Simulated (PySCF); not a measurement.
# Run report: C4H9NO2, NMR shielding calculation

C4H9NO2, computed with GIAO B97-2/6-31G-J NMR shielding, non-relativistic, gas phase (PySCF 2.14.0).

The geometry comes from this level: GFN2-xTB. It belongs to a series of runs on one base structure; here: B97-2/6-31G-J; level_shift 0.3. Figures and captions count atoms from 1; the log counts them from 0 in places.

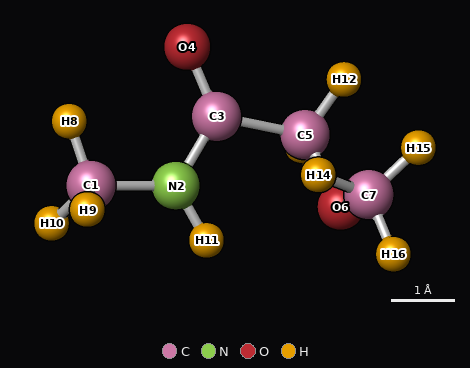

Figure 1. The structure (ball-and-stick view, seen at a tilt; atoms are numbered from 1 in the order of the input). Bond lengths as drawn: C–C 1.53 Å, C–H 1.09 to 1.10 Å, C–N 1.35 to 1.44 Å, C–O 1.21 to 1.41 Å and H–N 1.01 Å.

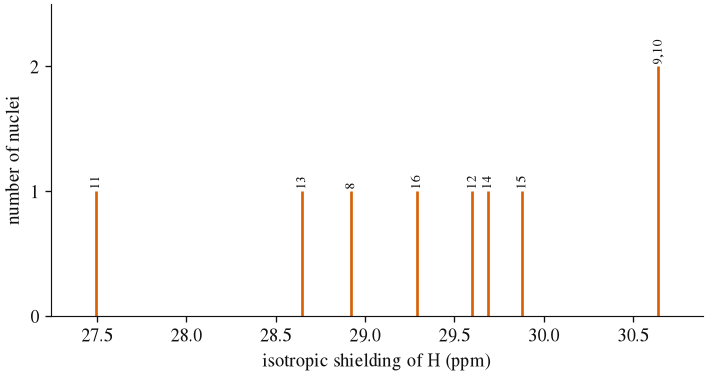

Figure 2. Isotropic shieldings of the hydrogen nuclei in this fixed geometry, labelled by atom number; shielding grows to the right, so chemical shift grows to the left. The least shielded is H11 (27.5 ppm), the most shielded H10 (30.7 ppm).

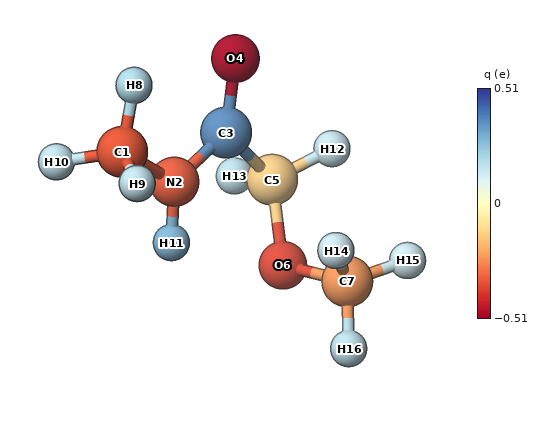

Figure 3. IAO charges, as the colour of each atom (ball-and-stick view, seen at a tilt; atoms are numbered from 1 in the order of the input). By element: C −0.34 to +0.37, N −0.33, O −0.49 to −0.38 and H +0.14 to +0.28 e.

The input and output of the run follow.

### Input file
```
{"job": {"kind": "nmr", "xc": "B97-2", "basis": "6-31G-J", "pop": true, "scf": {"level_shift": 0.3}}, "charge": 0, "multiplicity": 1}
C      2.446296     0.237403    -0.197777
N      1.055013    -0.093429    -0.367636
C      0.364124    -0.860249     0.494970
O      0.823345    -1.344600     1.507182
C     -1.086668    -1.091363     0.052425
O     -1.603292    -0.054741    -0.751118
C     -1.964214     1.090885    -0.013801
H      2.783504    -0.233485     0.724715
H      2.581930     1.318558    -0.123939
H      3.037181    -0.140819    -1.034369
H      0.567431     0.250085    -1.182572
H     -1.704979    -1.259127     0.943049
H     -1.110583    -1.997041    -0.561612
H     -1.110468     1.504781     0.534001
H     -2.762399     0.860467     0.700656
H     -2.323822     1.821620    -0.735585
```

The first line tells a small driver script what to run in PySCF; the rest is the geometry in Å.

Launched with:
```bash
OMP_NUM_THREADS=1 python <driver script> task.json out
```

### The program's output
```
final grid: 126592 points
cycle   1  E = -362.6065537787  dE =  1.157e+00  |g| = 1.052e+00  |ddm| = 3.653e+00
cycle   2  E = -362.5764869429  dE =  3.007e-02  |g| = 1.277e+00  |ddm| = 2.538e+00
cycle   3  E = -362.8279009615  dE = -2.514e-01  |g| = 3.737e-01  |ddm| = 8.149e-01
cycle   4  E = -362.8535304101  dE = -2.563e-02  |g| = 1.015e-01  |ddm| = 3.638e-01
cycle   5  E = -362.8559108111  dE = -2.380e-03  |g| = 1.515e-02  |ddm| = 1.529e-01
cycle   6  E = -362.8559950459  dE = -8.423e-05  |g| = 7.276e-03  |ddm| = 2.902e-02
cycle   7  E = -362.8560105306  dE = -1.548e-05  |g| = 3.042e-03  |ddm| = 1.041e-02
cycle   8  E = -362.8560132688  dE = -2.738e-06  |g| = 9.195e-04  |ddm| = 5.982e-03
cycle   9  E = -362.8560136805  dE = -4.118e-07  |g| = 2.623e-04  |ddm| = 2.371e-03
cycle  10  E = -362.8560137511  dE = -7.058e-08  |g| = 1.296e-04  |ddm| = 1.023e-03
cycle  11  E = -362.8560137669  dE = -1.576e-08  |g| = 7.088e-05  |ddm| = 4.559e-04
cycle  12  E = -362.8560137705  dE = -3.652e-09  |g| = 4.042e-05  |ddm| = 2.097e-04
cycle  13  E = -362.8560137715  dE = -9.584e-10  |g| = 1.807e-05  |ddm| = 9.229e-05
level shift removed, Fock matrix diagonalised once more
converged SCF energy = -362.8560137715

GIAO shielding tensors (ppm)
atom      isotropic    diamagn.    paramagn.     s11        s22        s33       span
  0 C      166.694     241.878     -75.185    138.772    169.877    191.432     52.660
  1 N      157.806     332.086    -174.281     48.040    202.971    222.406    174.366
  2 C       24.060     246.004    -221.944    -64.009     33.967    102.221    166.231
  3 O      -74.579     393.933    -468.512   -415.582   -192.039    383.885    799.466
  4 C      116.193     245.616    -129.424     88.471    105.930    154.177     65.707
  5 O      306.276     397.450     -91.174    278.824    311.983    328.023     49.199
  6 C      132.254     245.882    -113.628     99.906    110.072    186.785     86.879
  7 H       28.922      28.794       0.128     24.189     29.024     33.552      9.363
  8 H       30.625      28.372       2.253     24.917     29.265     37.694     12.777
  9 H       30.660      28.368       2.292     25.022     28.875     38.083     13.061
 10 H       27.493      33.274      -5.781     19.636     30.242     32.602     12.966
 11 H       29.602      30.814      -1.212     25.738     29.454     33.613      7.875
 12 H       28.647      29.926      -1.279     25.016     27.474     33.451      8.435
 13 H       29.687      29.216       0.471     25.053     29.442     34.566      9.513
 14 H       29.879      29.644       0.235     26.166     27.638     35.833      9.667
 15 H       29.290      29.874      -0.584     25.394     26.813     35.662     10.268
```

### Key numbers

```csv
quantity,value
outcome,converged
total energy,−362.856014 hartree
HOMO,−6.59 eV
LUMO,0.80 eV
dipole moment,2.99 D
"isotropic shielding, C",24.1 to 166.7 ppm
"isotropic shielding, N",157.8 ppm
"isotropic shielding, O",−74.6 to 306.3 ppm
"isotropic shielding, H",27.5 to 30.7 ppm
hardware,"1 CPU thread, shared host"
wall time,14 s
peak memory,0.62 GiB
```

Settings noted for this run: B97-2/6-31G-J; level_shift 0.3.

Hardware: one thread of Arm Neoverse V1. The machine was shared with other jobs.
